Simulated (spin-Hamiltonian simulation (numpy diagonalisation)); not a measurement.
# Energy levels of Cu²⁺ in a magnetic field

Levels of a spin Hamiltonian for Cu²⁺ in an elongated octahedron with the field along y. Spin S = 1/2; g⊥ = 2.0854 and g∥ = 2.3373; A(⁶³Cu) = −72.9, −44.6 and −397 MHz along x, y and z.

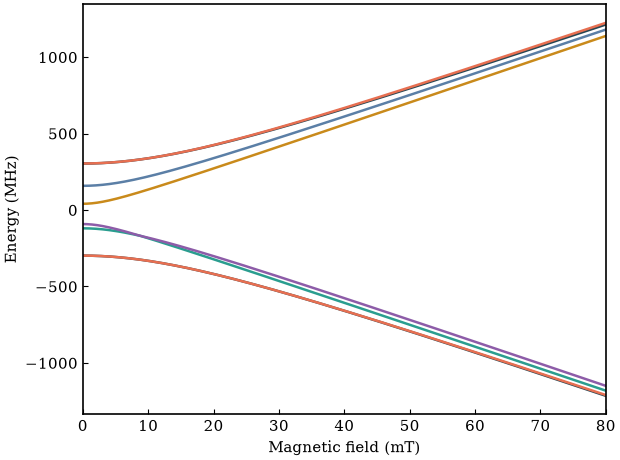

The diagram has 8 levels: 2S + 1 = 2 for the electron spin times 2I + 1 = 4 for the ⁶³Cu nucleus. At zero field they fall into seven groups between 0 and 603 MHz above the lowest. The splitting comes from the hyperfine coupling alone. Towards strong fields the slopes approach ±g μ_B/2h = ±14.6 GHz/T.

Values given without a source come from calculations.
